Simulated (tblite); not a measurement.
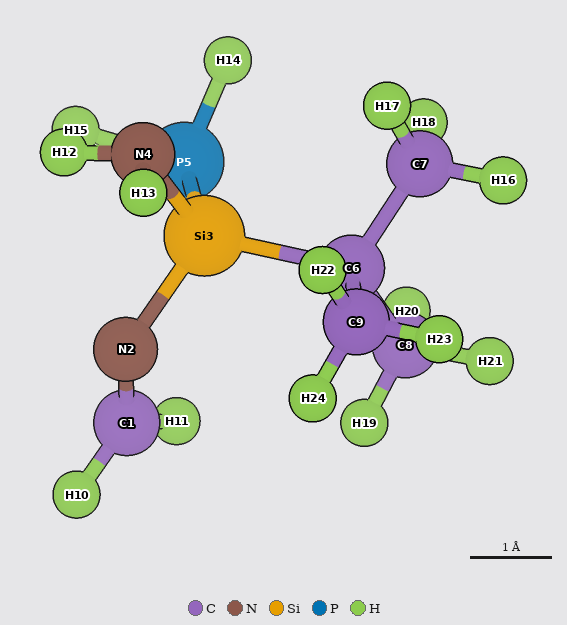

*The input geometry (ball-and-stick view, seen at a tilt; atoms are numbered from 1 in the order of the input).*

## Run report: C5H15N2PSi, geometry relaxation (part 1 of 2)

System: C5H15N2PSi.
Method: GFN2-xTB geometry optimisation, gas phase (tblite 0.8.0).

It belongs to a series of runs on one base structure; here: H on Si replaced by tBu.

Input file
```
{"job": {"kind": "relax", "xc": "GFN2-xTB", "basis": "xTB"}, "charge": 0, "multiplicity": 1}
C      1.962200     1.228300    -1.672600
N      1.442600     1.540900    -0.538300
Si     0.874700     0.266800     0.481700
N      0.815100     1.128100     1.930900
P      2.314600    -1.337900     0.751600
C     -0.883000    -0.285600    -0.110200
C     -1.534900    -1.228200     0.925200
C     -0.810900    -1.034400    -1.454000
C     -1.815000     0.928400    -0.292000
H      2.325400     2.037700    -2.317500
H      2.047800     0.205600    -2.079400
H      1.744200     1.502300     2.076500
H      0.237400     1.945800     1.779400
H      1.742300    -1.905100     1.900100
H      3.283500    -0.582400     1.452200
H     -2.539200    -1.536800     0.614900
H     -1.644700    -0.743800     1.909900
H     -0.948700    -2.150300     1.075000
H     -0.422500    -0.401900    -2.253900
H     -0.180100    -1.931200    -1.391500
H     -1.819000    -1.361600    -1.765600
H     -1.952900     1.491600     0.643200
H     -2.809000     0.619800    -0.612000
H     -1.441600     1.623600    -1.045900
```

The first line tells a small driver script what to run in tblite; the rest is the geometry in Å.

Launch command:
```bash
OMP_NUM_THREADS=1 python <driver script> task.json out
```

What the program printed
```
step      E/eV     max force
  0    -773.26309    3.423
  1    -773.43077    3.217
  2    -773.53587    0.682
  3    -773.58093    0.527
  4    -773.62587    0.588
  5    -773.66402    0.567
  6    -773.69587    0.553
  7    -773.72307    0.414
  8    -773.74637    0.477
  9    -773.76798    0.556
 10    -773.78672    0.404
 11    -773.79837    0.334
 12    -773.80625    0.270
 13    -773.81320    0.271
 14    -773.81901    0.285
 15    -773.82347    0.191
 16    -773.82675    0.132
 17    -773.82987    0.159
 18    -773.83375    0.186
 19    -773.83827    0.179
 20    -773.84249    0.159
 21    -773.84565    0.120
 22    -773.84823    0.143
 23    -773.85080    0.144
 24    -773.85324    0.134
 25    -773.85520    0.091
 26    -773.85655    0.063
 27    -773.85757    0.064
 28    -773.85855    0.074
 29    -773.85971    0.070
 30    -773.86109    0.082
 31    -773.86251    0.086
 32    -773.86370    0.082
 33    -773.86459    0.070
 34    -773.86537    0.062
 35    -773.86626    0.072
 36    -773.86728    0.069
 37    -773.86817    0.063
 38    -773.86880    0.053
 39    -773.86934    0.051
 40    -773.86985    0.047
 41    -773.87029    0.050
 42    -773.87069    0.048
 43    -773.87104    0.035
 44    -773.87134    0.033
 45    -773.87166    0.038
 46    -773.87204    0.047
 47    -773.87252    0.050
 48    -773.87304    0.045
 49    -773.87354    0.047
 50    -773.87404    0.060
 51    -773.87462    0.055
 52    -773.87529    0.061
 53    -773.87588    0.041
 54    -773.87628    0.039
 55    -773.87657    0.046
 56    -773.87682    0.035
 57    -773.87717    0.030
 58    -773.87752    0.035
 59    -773.87805    0.064
 60    -773.87882    0.088
 61    -773.87994    0.105
 62    -773.88114    0.098
 63    -773.88206    0.071
 64    -773.88263    0.062
 65    -773.88304    0.048
 66    -773.88336    0.053
 67    -773.88365    0.101
 68    -773.88401    0.043
 69    -773.88443    0.032
 70    -773.88464    0.031
 71    -773.88490    0.030
 72    -773.88506    0.033
 73    -773.88522    0.028
 74    -773.88538    0.025
 75    -773.88552    0.028
 76    -773.88566    0.030
 77    -773.88585    0.036
 78    -773.88608    0.034
 79    -773.88631    0.030
 80    -773.88648    0.031
 81    -773.88663    0.031
 82    -773.88687    0.036
 83    -773.88726    0.059
 84    -773.88775    0.061
 85    -773.88812    0.044
 86    -773.88830    0.034
 87    -773.88841    0.032
 88    -773.88856    0.026
 89    -773.88880    0.028
 90    -773.88894    0.020
 91    -773.88903    0.016
 92    -773.88907    0.014
 93    -773.88912    0.017
 94    -773.88916    0.015
 95    -773.88920    0.011
 96    -773.88922    0.012
 97    -773.88925    0.017
 98    -773.88929    0.022
 99    -773.88932    0.022
100    -773.88936    0.018
101    -773.88940    0.011
102    -773.88944    0.013
103    -773.88947    0.018
104    -773.88949    0.019
105    -773.88952    0.012
106    -773.88954    0.010
107    -773.88957    0.016
108    -773.88960    0.014
109    -773.88962    0.011
110    -773.88963    0.007
```

Trajectory as extended XYZ (Å, eV, eV/Å), 9 of the 111 frames kept, from step=0 to step=110
```
24
Properties=species:S:1:pos:R:3:forces:R:3 step=0 energy=-773.26309
C     1.9622    1.2283   -1.6726   -0.5900   0.9850   0.9960
N     1.4426    1.5409   -0.5383    1.2510  -0.9290  -3.0480
Si    0.8747    0.2668    0.4817   -1.4920  -0.3500  -0.8570
N     0.8151    1.1281    1.9309   -0.1790   1.2070   1.4430
P     2.3146   -1.3379    0.7516    1.1430  -1.2960   0.2610
C    -0.8830   -0.2856   -0.1102   -0.6340  -0.3100   0.0120
C    -1.5349   -1.2282    0.9252    0.1200  -0.0840   0.3670
C    -0.8109   -1.0344   -1.4540   -0.1720  -0.1730  -0.0070
C    -1.8150    0.9284   -0.2920    0.1150   0.2300   0.2640
H     2.3254    2.0377   -2.3175   -0.0650  -0.2670   0.1950
H     2.0478    0.2056   -2.0794    0.0440   0.4090   0.2840
H     1.7442    1.5023    2.0765    0.0110   0.0520   0.5310
H     0.2374    1.9458    1.7794   -0.1790   0.0770   0.4630
H     1.7423   -1.9051    1.9001    0.2100   0.3660  -0.3070
H     3.2835   -0.5824    1.4522   -0.5610  -0.2540  -0.1710
H    -2.5392   -1.5368    0.6149    0.2000   0.1290  -0.1140
H    -1.6447   -0.7438    1.9099    0.1860  -0.0750  -0.4560
H    -0.9487   -2.1503    1.0750   -0.0890   0.4260  -0.1440
H    -0.4225   -0.4019   -2.2539    0.0200   0.0390   0.1560
H    -0.1801   -1.9312   -1.3915   -0.1060   0.2680   0.1030
H    -1.8190   -1.3616   -1.7656    0.3790   0.1370   0.2000
H    -1.9529    1.4916    0.6432    0.2150  -0.2730  -0.2500
H    -2.8090    0.6198   -0.6120    0.0300  -0.1950  -0.0240
H    -1.4416    1.6236   -1.0459    0.1410  -0.1200   0.1050
24
Properties=species:S:1:pos:R:3:forces:R:3 step=14 energy=-773.81901
C     2.0083    1.2003   -1.8245    0.0330   0.0550  -0.0210
N     1.4181    1.4046   -0.7422    0.0220  -0.0040  -0.0340
Si    0.8083    0.3209    0.4791    0.2430  -0.1400  -0.0520
N     0.7733    1.2260    1.9588   -0.0670  -0.0290  -0.0090
P     2.2714   -1.4035    0.7051   -0.0490   0.0430   0.0130
C    -0.9197   -0.2941   -0.0917    0.1070   0.0340   0.0580
C    -1.5352   -1.2313    0.9403   -0.0080   0.0100   0.0290
C    -0.8041   -1.0293   -1.4249   -0.0090   0.0050   0.0130
C    -1.8143    0.9234   -0.2783   -0.0250   0.0090   0.0170
H     2.3424    2.0658   -2.3953   -0.0300  -0.0810  -0.0710
H     2.2307    0.2152   -2.2513    0.0230   0.0620   0.0800
H     1.6683    1.5032    2.3364   -0.0960  -0.0580  -0.0100
H     0.1430    2.0118    2.0083   -0.0100  -0.0210   0.0050
H     1.7551   -1.9021    1.8866   -0.0280   0.0670  -0.0390
H     3.1941   -0.6214    1.3807   -0.0360  -0.0460  -0.0480
H    -2.5301   -1.5392    0.6215   -0.0380  -0.0260  -0.0040
H    -1.6251   -0.7326    1.9024    0.0300  -0.0370   0.0290
H    -0.9260   -2.1268    1.0592    0.0080   0.0490   0.0340
H    -0.4090   -0.3717   -2.1966    0.0430  -0.0090   0.0030
H    -0.1576   -1.9024   -1.3405    0.0370   0.0470   0.0230
H    -1.7887   -1.3673   -1.7482   -0.0070  -0.0240  -0.0020
H    -1.9256    1.4619    0.6592   -0.0220   0.0370  -0.0190
H    -2.8009    0.6145   -0.6156   -0.0980   0.0160  -0.0320
H    -1.3885    1.5938   -1.0210   -0.0230   0.0410   0.0370
24
Properties=species:S:1:pos:R:3:forces:R:3 step=28 energy=-773.85855
C     2.0410    1.1984   -1.8641   -0.0330   0.0060   0.0460
N     1.4284    1.4188   -0.7969   -0.0520   0.0480   0.0150
Si    0.8416    0.3343    0.4360   -0.0510  -0.0420   0.0120
N     0.7148    1.1740    1.9408   -0.0110   0.0070   0.0190
P     2.2309   -1.4299    0.6678    0.0070  -0.0470  -0.0180
C    -0.9100   -0.2623   -0.0777   -0.0140   0.0050  -0.0280
C    -1.5082   -1.2056    0.9614    0.0120   0.0050   0.0100
C    -0.7840   -1.0129   -1.3986    0.0080  -0.0110  -0.0330
C    -1.8271    0.9411   -0.2636   -0.0090   0.0200  -0.0060
H     2.2921    2.0372   -2.5081    0.0070   0.0090  -0.0160
H     2.3543    0.2109   -2.2105    0.0460  -0.0580   0.0040
H     1.5674    1.4086    2.4231   -0.0140   0.0250   0.0150
H     0.0718    1.9480    1.9876    0.0210   0.0270   0.0240
H     1.6893   -1.8385    1.8678   -0.0120  -0.0240   0.0140
H     3.1970   -0.6802    1.3096    0.0350   0.0090  -0.0180
H    -2.4999   -1.5318    0.6468    0.0020   0.0080   0.0010
H    -1.5999   -0.7191    1.9287    0.0300   0.0290   0.0140
H    -0.8844   -2.0905    1.0752    0.0270  -0.0010   0.0250
H    -0.3876   -0.3590   -2.1722    0.0000  -0.0070  -0.0480
H    -0.1113   -1.8618   -1.2824    0.0210  -0.0200  -0.0400
H    -1.7520   -1.3872   -1.7304   -0.0150   0.0060   0.0100
H    -1.9620    1.4730    0.6747    0.0040  -0.0030   0.0090
H    -2.8083    0.6239   -0.6166    0.0000  -0.0110  -0.0070
H    -1.4056    1.6303   -0.9909   -0.0070   0.0190  -0.0040
24
Properties=species:S:1:pos:R:3:forces:R:3 step=41 energy=-773.87029
C     2.0407    1.1900   -1.8345    0.0210  -0.0080  -0.0060
N     1.3897    1.4338   -0.7953    0.0010  -0.0080  -0.0150
Si    0.8315    0.3397    0.4434    0.0260   0.0270  -0.0080
N     0.6915    1.1755    1.9521    0.0030  -0.0190   0.0000
P     2.2002   -1.4487    0.6439    0.0170   0.0020   0.0170
C    -0.9068   -0.2568   -0.1000   -0.0120   0.0000   0.0090
C    -1.4804   -1.1854    0.9659   -0.0120  -0.0140   0.0040
C    -0.7867   -1.0134   -1.4202   -0.0100  -0.0030   0.0050
C    -1.8331    0.9416   -0.2731   -0.0190   0.0130  -0.0060
H     2.2524    2.0017   -2.5278    0.0020  -0.0350   0.0200
H     2.4299    0.2019   -2.1066    0.0080   0.0440   0.0230
H     1.5365    1.3912    2.4567   -0.0110   0.0100  -0.0060
H     0.0638    1.9630    1.9912    0.0210   0.0070   0.0010
H     1.6960   -1.8424    1.8662   -0.0090  -0.0120  -0.0060
H     3.2107   -0.7234    1.2481    0.0040   0.0110  -0.0360
H    -2.4759   -1.5262    0.6829   -0.0130  -0.0030  -0.0090
H    -1.5508   -0.6695    1.9205   -0.0050  -0.0120   0.0070
H    -0.8457   -2.0609    1.0941    0.0090  -0.0060  -0.0080
H    -0.4117   -0.3631   -2.2090   -0.0110   0.0170   0.0170
H    -0.1017   -1.8552   -1.3176    0.0050   0.0050   0.0140
H    -1.7561   -1.4011   -1.7320   -0.0170   0.0020   0.0060
H    -1.9707    1.4549    0.6748   -0.0050   0.0100   0.0160
H    -2.8119    0.6218   -0.6289   -0.0150  -0.0220  -0.0130
H    -1.4229    1.6506   -0.9870    0.0240  -0.0060  -0.0240
```

Time and hardware: the GFN2-xTB geometry optimisation behind this (24 atoms in its input) took 2.1 s on one thread of Arm Neoverse N1, with a peak memory of 0.18 GiB. The host was shared with other jobs, which can slow a run.
